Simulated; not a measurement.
# Dielectric response of AlP (110) films, part 3 of 5

Wanted: ε of zincblende AlP (110) by finite fields on slabs, and the band edges against the vacuum where run.

Plane-wave DFT, PBE, built-in PAW (the session's first sound run).

So far, gap on the k-mesh (eV): 0.987 in steps 2, 4, 5, 7 and 8.

### Step 10. Relaxation, 16 atoms, units 8

This step: plane-wave DFT, PBE, built-in PAW.

System of this step: AlP (110), 8 units. The cell holds 16 atoms: 8 Al and 8 P. Its edges and angles: a = 3.861 Å, b = 5.460 Å, c = 31.513 Å, α = 90.0°, β = 90.0°, γ = 90.0°. It derives from AlP (zincblende AlP). Vacuum lies along c.

The next thickness, treated alike, so that differences show the interior and the faces cancel.

File input.yaml:

```yaml
crystal:
  lattice:
    - [3.86080303, 0.0, 0.0]
    - [0.0, 5.46, 0.0]
    - [0.0, 0.0, 31.5128105885]
  atoms:
    - { symbol: Al, position: [0.5, 0.5, 0.2855981371] }
    - { symbol: P, position: [0.0, 0.75, 0.2855981371] }
    - { symbol: Al, position: [0.0, 0.0, 0.3468558122] }
    - { symbol: P, position: [0.5, 0.25, 0.3468558122] }
    - { symbol: Al, position: [0.5, 0.5, 0.4081134873] }
    - { symbol: P, position: [0.0, 0.75, 0.4081134873] }
    - { symbol: Al, position: [0.0, 0.0, 0.4693711624] }
    - { symbol: P, position: [0.5, 0.25, 0.4693711624] }
    - { symbol: Al, position: [0.5, 0.5, 0.5306288376] }
    - { symbol: P, position: [0.0, 0.75, 0.5306288376] }
    - { symbol: Al, position: [0.0, 0.0, 0.5918865127] }
    - { symbol: P, position: [0.5, 0.25, 0.5918865127] }
    - { symbol: Al, position: [0.5, 0.5, 0.6531441878] }
    - { symbol: P, position: [0.0, 0.75, 0.6531441878] }
    - { symbol: Al, position: [0.0, 0.0, 0.7144018629] }
    - { symbol: P, position: [0.5, 0.25, 0.7144018629] }
kpoints:
  mp_grid: { grid: [8, 6, 1] }
hamiltonian:
  xc: pbe
scf:
  occupations: { method: fixed }
  convergence: { dr2_threshold: 1.0e-09 }
efield:
  axis: 3
  dipole_correction: true
  ramp_position: 0.97
  ramp_width: 0.06
relax:
  f_tol: 0.003
  max_steps: 100
output:
  write_potential: true
  write_density: true
  volumetric_format: npy
```

Run with:

```console
$ dft run input.yaml --threads 4 --pin off --max-ram 12288MiB --backend cpu --events-out ev --progress --plain --runs-dir out
```

Numbers of over 12 decimals in the logs are rounded to 6 here.

The program printed:

```text
[...]
Crystal: 16 atoms, lattice volume = 664.290 Å³
Basis set: ecut = 420 eV, 13011 PW (Γ), exchange–correlation on 54×80×432 points (8 copies of the dense FFT grid, shifted against one another)
Bands: 48, of which v1, the nominal top of the filled ones, is band 32 counted from 1 (31 counted from 0)
Symmetry: 2 space group operations
[...]
- { symbol: Al, position: [0.5, 0.486766, 0.531721] }
    - { symbol: P, position: [0.0, 0.739011, 0.530497] }
    - { symbol: Al, position: [0.0, -0.012418, 0.592278] }
    - { symbol: P, position: [0.5, 0.241892, 0.594202] }
    - { symbol: Al, position: [0.5, 0.482981, 0.658317] }
    - { symbol: P, position: [0.0, 0.735935, 0.654546] }
    - { symbol: Al, position: [0.0, 0.060443, 0.703063] }
    - { symbol: P, position: [0.5, 0.265391, 0.723651] }
[key lines of the parts left out:]
SCF converged after 8 iterations
Free energy (F): -10353.156031 eV
Fermi energy:    -0.372498 eV
Dipole field:    D = -0.000001 V/Å  (p = -0.000003 e·Å, saw-weighted, corrected)
Work function:   Φ+ = 5.6444 eV   Φ− = 5.6444 eV
```

Elapsed: 86 s, on 4 threads of Arm Neoverse V2, shared host; peak memory 1.3 GiB.

Step by step:

```csv
step,energy less that of the first step (eV),largest force component (eV/Å)
1,0.0000,1.3867
2,-0.9300,0.8733
3,-1.3197,0.2355
4,-1.3727,0.0832
5,-1.3751,0.0428
6,-1.3755,0.0030
```

The run keeps the 2 symmetry operations that it works with, so distortions that break them were not tested.

The atoms that moved most (Å):

```csv
atom,dx,dy,dz,length
Al1,0.000,0.330,0.357,0.486
Al15,0.000,0.330,-0.357,0.486
P2,0.000,0.084,-0.291,0.303
P16,0.000,0.084,0.291,0.303
Al13,0.000,-0.093,0.163,0.188
Al3,0.000,-0.093,-0.163,0.188
P14,0.000,-0.077,0.044,0.089
P4,0.000,-0.077,-0.044,0.089
```

The relaxation took 6 steps and lowered the energy by 1.4 eV; the largest force on the free atoms ends at 0.0030 eV/Å.

The gap is 1.19 eV, with the valence edge 5.64 eV and the conduction edge 4.45 eV under the upper vacuum level.

### Step 11. Single point on the relaxed film, 16 atoms, units 8

The next thickness, treated alike, so that differences show the interior and the faces cancel.

File input.yaml:

```yaml
crystal:
  lattice:
    - [3.86080303, 0.0, 0.0]
    - [0.0, 5.46, 0.0]
    - [0.0, 0.0, 31.5128105885]
  atoms:
    - { symbol: Al, position: [0.5, 0.5604427834, 0.2969368717] }
    - { symbol: P, position: [0.0, 0.7653909026, 0.2763494594] }
    - { symbol: Al, position: [0.0, -0.0170191639, 0.3416829912] }
    - { symbol: P, position: [0.5, 0.2359347713, 0.3454537261] }
    - { symbol: Al, position: [0.5, 0.4875823025, 0.407722444] }
    - { symbol: P, position: [0.0, 0.7418922747, 0.4057977459] }
    - { symbol: Al, position: [0.0, -0.0132341567, 0.4682791211] }
    - { symbol: P, position: [0.5, 0.2390105794, 0.4695025682] }
    - { symbol: Al, position: [0.5, 0.4867658248, 0.5317208744] }
    - { symbol: P, position: [0.0, 0.7390105615, 0.5304974392] }
    - { symbol: Al, position: [0.0, -0.0124177547, 0.5922775527] }
    - { symbol: P, position: [0.5, 0.2418922218, 0.5942022631] }
    - { symbol: Al, position: [0.5, 0.4829807476, 0.6583170029] }
    - { symbol: P, position: [0.0, 0.7359346679, 0.6545462817] }
    - { symbol: Al, position: [0.0, 0.06044267, 0.7030631216] }
    - { symbol: P, position: [0.5, 0.2653907679, 0.7236505367] }
kpoints:
  mp_grid: { grid: [8, 6, 1] }
hamiltonian:
  xc: pbe
scf:
  occupations: { method: fixed }
  convergence: { dr2_threshold: 1.0e-09 }
efield:
  axis: 3
  dipole_correction: true
  ramp_position: 0.97
  ramp_width: 0.06
output:
  eigenvalues: true
  write_potential: true
  write_density: true
  volumetric_format: npy
  elf: true
```

The program printed:

```text
[...]
Crystal: 16 atoms, lattice volume = 664.290 Å³
Basis set: ecut = 420 eV, 13011 PW (Γ)
Bands: 48, of which v1, the nominal top of the filled ones, is band 32 counted from 1 (31 counted from 0)
Symmetry: 2 space group operations
k-points: 20 of 48 (time reversal used)
[...]
k-point 1: bands = [... 28 lower, -0.7042, -0.6147, -0.5787, -0.5675, 1.4845, 1.8259, 2.3136, 2.3897, ... 12 higher]
  k-point 2: bands = [... 28 lower, -0.9740, -0.9637, -0.7763, -0.6986, 1.8768, 2.1459, 2.5454, 2.5940, ... 12 higher]
  k-point 19: bands = [... 28 lower, -1.2297, -1.2297, -0.7867, -0.7867, 1.8403, 1.8404, 2.9094, 2.9094, ... 12 higher]
[key lines of the parts left out:]
SCF converged after 10 iterations
Free energy (F): -10353.156094 eV
Fermi energy:    -0.372487 eV
Dipole field:    D = 0.000007 V/Å  (p = 0.000026 e·Å, saw-weighted, corrected)
Work function:   Φ+ = 5.6443 eV   Φ− = 5.6445 eV
```

Elapsed: 23 s, on 4 threads; peak memory 1.4 GiB; 91 s of CPU time.

The gap is 1.19 eV, with the valence edge 5.64 eV and the conduction edge 4.45 eV under the upper vacuum level.

### Step 12. Atoms held, 16 atoms, units 8, field 0.05 V/Å

input.yaml: that of step 11 with these lines changed.

```diff
@@ -28,3 +28,3 @@
   occupations: { method: fixed }
-  convergence: { dr2_threshold: 1.0e-09 }
+  convergence: { dr2_threshold: 1.0e-10 }
 efield:
@@ -34,4 +34,4 @@
   ramp_width: 0.06
+  amplitude: 0.05
 output:
-  eigenvalues: true
   write_potential: true
@@ -39,2 +39 @@
   volumetric_format: npy
-  elf: true
```

The program printed:

```text
[...]
Crystal: 16 atoms, lattice volume = 664.290 Å³
Basis set: ecut = 420 eV, 13011 PW (Γ)
Bands: 48, of which v1, the nominal top of the filled ones, is band 32 counted from 1 (31 counted from 0)
Symmetry: 2 space group operations
k-points: 20 of 48 (time reversal used)
[...]
k-point 0: bands = [... 28 lower, -0.6365, -0.5223, -0.4632, -0.3688, 1.3292, 1.6772, 2.1630, 2.2563, ... 12 higher]
  k-point 1: bands = [... 28 lower, -0.7058, -0.6205, -0.5706, -0.5647, 1.4828, 1.8267, 2.3107, 2.3894, ... 12 higher]
  k-point 2: bands = [... 28 lower, -0.9852, -0.9448, -0.7851, -0.6896, 1.8743, 2.1475, 2.5320, 2.6053, ... 12 higher]
  k-point 19: bands = [... 28 lower, -1.2480, -1.2100, -0.8193, -0.7541, 1.8076, 1.8726, 2.9066, 2.9109, ... 12 higher]
[key lines of the parts left out:]
SCF converged after 14 iterations
Free energy (F): -10353.158216 eV
Fermi energy:    -0.368841 eV
Dipole field:    D = 0.023119 V/Å  (p = 0.084872 e·Å, saw-weighted, corrected)
```

The job ended after 26 s (4 threads; peak memory 1.4 GiB).

The dipole is 0.0849 e·Å, and the gap on the mesh 1.158 eV.

### Step 13. Single point, 16 atoms, units 8, field -0.05 V/Å

input.yaml: that of step 12 with these lines changed.

```diff
@@ -34,3 +34,3 @@
   ramp_width: 0.06
-  amplitude: 0.05
+  amplitude: -0.05
 output:
```

The program printed:

```text
[...]
Crystal: 16 atoms, lattice volume = 664.290 Å³
Basis set: ecut = 420 eV, 13011 PW (Γ)
Bands: 48, of which v1, the nominal top of the filled ones, is band 32 counted from 1 (31 counted from 0)
Symmetry: 2 space group operations
k-points: 20 of 48 (time reversal used)
[...]
k-point 0: bands = [... 28 lower, -0.6365, -0.5223, -0.4632, -0.3688, 1.3292, 1.6772, 2.1630, 2.2563, ... 12 higher]
  k-point 1: bands = [... 28 lower, -0.7058, -0.6205, -0.5706, -0.5647, 1.4828, 1.8267, 2.3107, 2.3894, ... 12 higher]
  k-point 2: bands = [... 28 lower, -0.9852, -0.9448, -0.7851, -0.6896, 1.8743, 2.1475, 2.5320, 2.6053, ... 12 higher]
  k-point 19: bands = [... 28 lower, -1.2480, -1.2100, -0.8193, -0.7540, 1.8076, 1.8726, 2.9066, 2.9109, ... 12 higher]
[key lines of the parts left out:]
SCF converged after 14 iterations
Free energy (F): -10353.158216 eV
Fermi energy:    -0.368839 eV
Dipole field:    D = -0.023118 V/Å  (p = -0.084869 e·Å, saw-weighted, corrected)
```

The job ended after 26 s (4 threads; peak memory 1.4 GiB).

The dipole is -0.0849 e·Å, and the gap on the mesh 1.158 eV.

### Step 14. Response with the atoms held, 16 atoms, units 8

This step: plane-wave DFT, PBE, built-in PAW; response to a field along the normal, atoms held.

Local field over the applied field, running mean. From the potentials at -0.05 and 0.05 V/Å; running mean over 1.93 Å, taken twice. The local field over applied field by z:

```csv
z (Å),local field over applied field
4,0.999
5,0.991
6,0.937
7,0.748
8,0.428
9,0.172
10,0.0956
11,0.109
12,0.114
13,0.113
14,0.116
15,0.119
16,0.120
17,0.118
18,0.114
19,0.113
20,0.114
21,0.100
22,0.112
23,0.276
24,0.591
25,0.861
26,0.974
27,0.997
```

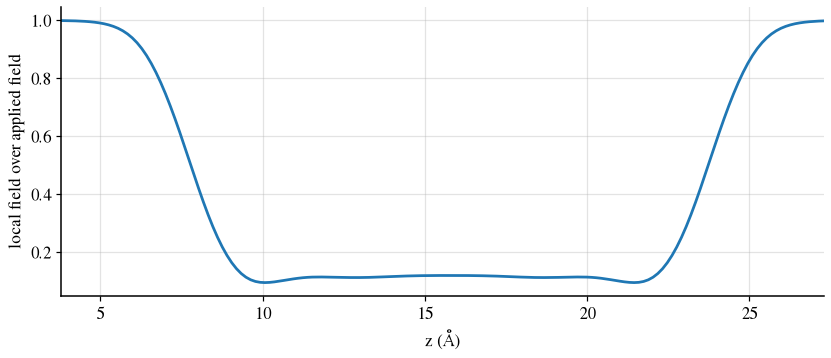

Local field over applied field, plotted against z.

The induced dipole is that of a conductor 14.57 Å thick.

### Step 15. Relaxation, 24 atoms, units 12

This step: plane-wave DFT, PBE, built-in PAW.

System of this step: AlP (110), 12 units. The cell holds 24 atoms: 12 Al and 12 P. Cell: a = 3.861 Å, b = 5.460 Å, c = 39.234 Å, α = 90.0°, β = 90.0°, γ = 90.0°. It derives from AlP (zincblende AlP). Vacuum lies along c.

The next thickness, treated alike, so that differences show the interior and the faces cancel.

File input.yaml:

```yaml
crystal:
  lattice:
    - [3.86080303, 0.0, 0.0]
    - [0.0, 5.46, 0.0]
    - [0.0, 0.0, 39.234416639]
  atoms:
    - { symbol: Al, position: [0.5, 0.5, 0.2293904376] }
    - { symbol: P, position: [0.0, 0.75, 0.2293904376] }
    - { symbol: Al, position: [0.0, 0.0, 0.2785921762] }
    - { symbol: P, position: [0.5, 0.25, 0.2785921762] }
    - { symbol: Al, position: [0.5, 0.5, 0.3277939148] }
    - { symbol: P, position: [0.0, 0.75, 0.3277939148] }
    - { symbol: Al, position: [0.0, 0.0, 0.3769956534] }
    - { symbol: P, position: [0.5, 0.25, 0.3769956534] }
    - { symbol: Al, position: [0.5, 0.5, 0.4261973921] }
    - { symbol: P, position: [0.0, 0.75, 0.4261973921] }
    - { symbol: Al, position: [0.0, 0.0, 0.4753991307] }
    - { symbol: P, position: [0.5, 0.25, 0.4753991307] }
    - { symbol: Al, position: [0.5, 0.5, 0.5246008693] }
    - { symbol: P, position: [0.0, 0.75, 0.5246008693] }
    - { symbol: Al, position: [0.0, 0.0, 0.5738026079] }
    - { symbol: P, position: [0.5, 0.25, 0.5738026079] }
    - { symbol: Al, position: [0.5, 0.5, 0.6230043466] }
    - { symbol: P, position: [0.0, 0.75, 0.6230043466] }
    - { symbol: Al, position: [0.0, 0.0, 0.6722060852] }
    - { symbol: P, position: [0.5, 0.25, 0.6722060852] }
    - { symbol: Al, position: [0.5, 0.5, 0.7214078238] }
    - { symbol: P, position: [0.0, 0.75, 0.7214078238] }
    - { symbol: Al, position: [0.0, 0.0, 0.7706095624] }
    - { symbol: P, position: [0.5, 0.25, 0.7706095624] }
kpoints:
  mp_grid: { grid: [8, 6, 1] }
hamiltonian:
  xc: pbe
scf:
  occupations: { method: fixed }
  convergence: { dr2_threshold: 1.0e-09 }
efield:
  axis: 3
  dipole_correction: true
  ramp_position: 0.97
  ramp_width: 0.06
relax:
  f_tol: 0.003
  max_steps: 100
output:
  write_potential: true
  write_density: true
  volumetric_format: npy
```

The program printed:

```text
[...]
Crystal: 24 atoms, lattice volume = 827.061 Å³
Basis set: ecut = 420 eV, 16189 PW (Γ), exchange–correlation on 54×80×540 points (8 copies of the dense FFT grid, shifted against one another)
Bands: 72, of which v1, the nominal top of the filled ones, is band 48 counted from 1 (47 counted from 0)
Symmetry: 2 space group operations
[...]
- { symbol: Al, position: [0.5, 0.490285, 0.625142] }
    - { symbol: P, position: [0.0, 0.742648, 0.624436] }
    - { symbol: Al, position: [0.0, -0.00854468, 0.674011] }
    - { symbol: P, position: [0.5, 0.245839, 0.675415] }
    - { symbol: Al, position: [0.5, 0.486725, 0.726938] }
    - { symbol: P, position: [0.0, 0.739690, 0.724000] }
    - { symbol: Al, position: [0.0, 0.064207, 0.762935] }
    - { symbol: P, position: [0.5, 0.269274, 0.779418] }
[key lines of the parts left out:]
SCF converged after 6 iterations
Free energy (F): -15530.917812 eV
Fermi energy:    0.710190 eV
Dipole field:    D = -0.000001 V/Å  (p = -0.000005 e·Å, saw-weighted, corrected)
Work function:   Φ+ = 5.6364 eV   Φ− = 5.6364 eV
```

It took 3.3 min on 4 threads; peak memory 1.9 GiB; 13 min of CPU time.

Relaxation path:

```csv
step,energy less that of the first step (eV),largest force component (eV/Å)
1,0.0000,1.3850
2,-0.9317,0.8742
3,-1.3262,0.2347
4,-1.3912,0.0852
5,-1.3932,0.0437
6,-1.3936,0.0075
7,-1.3936,0.0010
```

Forces are held to the 2 operations that the run works with; a distortion that breaks them can't arise in this run.

The atoms that moved most (Å):

```csv
atom,dx,dy,dz,length
Al1,0.000,0.351,0.301,0.462
Al23,0.000,0.351,-0.301,0.462
P2,0.000,0.105,-0.346,0.361
P24,0.000,0.105,0.346,0.361
Al3,0.000,-0.072,-0.217,0.229
Al21,0.000,-0.072,0.217,0.229
P20,0.000,-0.023,0.126,0.128
P6,0.000,-0.023,-0.126,0.128
```

Running mean over 1.93 Å of the planar mean; the ramp of the sawtooth is left out. Table of electron's electrostatic potential energy less the highest filled level by z:

```csv
z (Å),electron's electrostatic potential energy less the highest filled level (eV)
5.0,5.63
7.5,3.44
10.0,-3.14
12.5,-2.73
15.0,-2.82
17.5,-2.75
20.0,-2.78
22.5,-2.84
25.0,-2.78
27.5,-2.77
30.0,-2.56
32.5,5.33
35.0,5.64
```

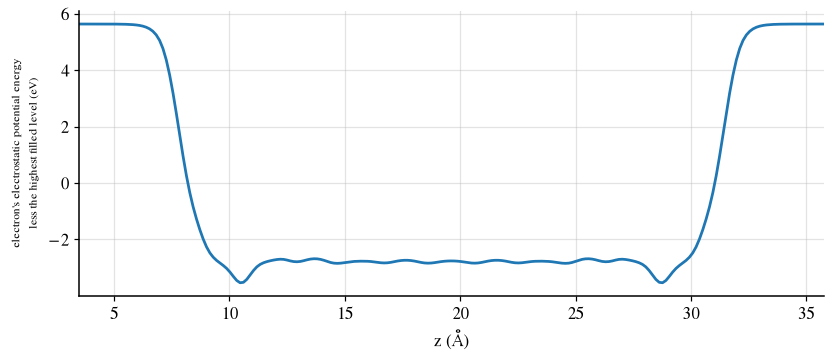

Electron's electrostatic potential energy less the highest filled level against z.

The relaxation took 7 steps and lowered the energy by 1.4 eV; the largest force on the free atoms ends at 0.0010 eV/Å.

The gap is 1.18 eV, with the valence edge 5.64 eV and the conduction edge 4.46 eV under the upper vacuum level.

### Step 16. Comparing the runs

Times are for 4 threads of Arm Neoverse V2, shared host. The series side by side:

```csv
no.,units,gap by band count (eV),"ionisation energy, upper face (eV)","electron affinity, upper face (eV)",time,memory (GiB)
1,5,0.9875,5.649,4.662,42 s,0.88
2,8,1.190,5.644,4.454,86 s,1.3
3,12,1.176,5.636,4.461,3.3 min,1.9
```

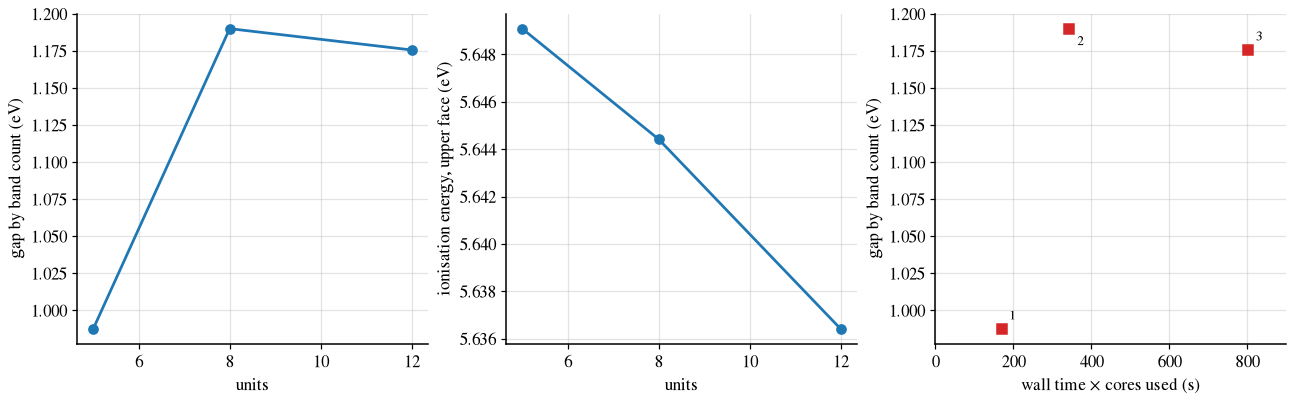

The series as plots; the last panel sets the first result against cost, with the runs numbered as in the table.

The valence density, planar mean (5) oscillates, so the rows of the table below give means over windows of 2 Å about each position, cut where the curve ends. Its maxima inside the range that stand out by 2 % of the span (Å: e/Å³): 9.1: 0.195, 10.4: 0.211, 13.3: 0.198, 15.3: 0.211, 16.6: 0.195. Its minima: 9.7: 0.176, 11.9: 0.181, 13.9: 0.181, 16.0: 0.176.

The runs together. The valence density, planar mean by z; means over each step:

```csv
z (Å),5 (e/Å³),8 (e/Å³),12 (e/Å³)
4,4.6e-6,5.4e-6,6.3e-6
6,0.00133,0.00153,0.00181
8,0.0981,0.102,0.107
10,0.195,0.194,0.195
12,0.194,0.196,0.195
14,0.195,0.192,0.192
16,0.192,0.195,0.195
18,0.0730,0.192,0.194
20,6.1e-4,0.198,0.194
22,2.1e-6,0.188,0.194
24,0,0.0591,0.194
```

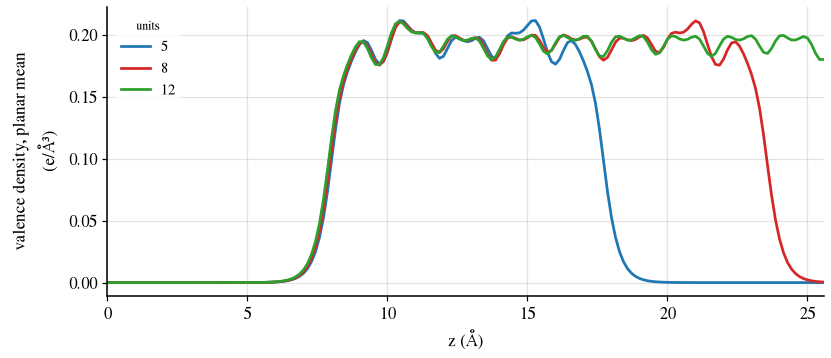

Valence density, planar mean against z.

[end of part 3 of 5]

[Logs are printed without paths, hosts, clocks, repeated set-up lines and the standing remarks that a program may print on its own settings, such as how far it seeks lower states.]

[Hosts, paths, dates, database ids (printed as entryN), source tags and the programs' standing remarks are cut or masked in the printed files.]

[Maps of the electrostatic potential energy from the program leave out the sawtooth potential of an applied field or a dipole correction, so their vacuum need not be flat; planar profiles and work functions include it.]
